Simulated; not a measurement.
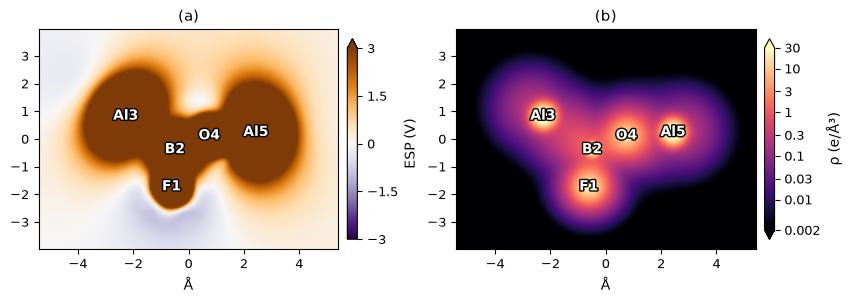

Figure. Al2BFH4O. (a) electrostatic potential; (b) electron density on the plane of atoms F1, B2 and O4.

Geometry: PBE0-D4/def2-TZVP.

Method: RKS PBE0-D4/def2-TZVPP.

```xyz
9

F    -1.4718   -0.8766    1.1929
B    -0.3601   -0.3170    0.6762
Al    1.3390    0.0388    1.9511
O    -0.3824   -0.0113   -0.6244
Al   -0.8932    0.1849   -2.2290
H     1.5266    1.4256    2.7110
H     2.4757   -1.0602    2.1410
H    -1.5788    1.5537   -2.6022
H    -0.5664   -0.9842   -3.2337
```

Q: What do the fields say about this system?

A:
- The plane passes through F, B, Al and O nuclei.
- B–O (1.34 Å): ρ at the midpoint is about 2.2 e/Å³.
- B–F (1.35 Å): ρ at the midpoint is about 2.1 e/Å³.
- Al–O (1.70 Å): ρ at the midpoint is about 0.86 e/Å³.
- Al–B (2.15 Å): ρ is about 0.59 e/Å³ halfway.
- Outside the dense part of the molecule the potential is most negative (−0.9 V) near F1.

The PBE0-D4/def2-TZVPP single point behind this (9 atoms in its input) took 4.7 s of wall time on 2 threads of Arm Neoverse V2. Command: `dft run in.yaml --threads 2 --pin off --events-out ev --progress --plain --max-ram 4352MiB`. The host was shared, so the time is rough. The program was a development build.
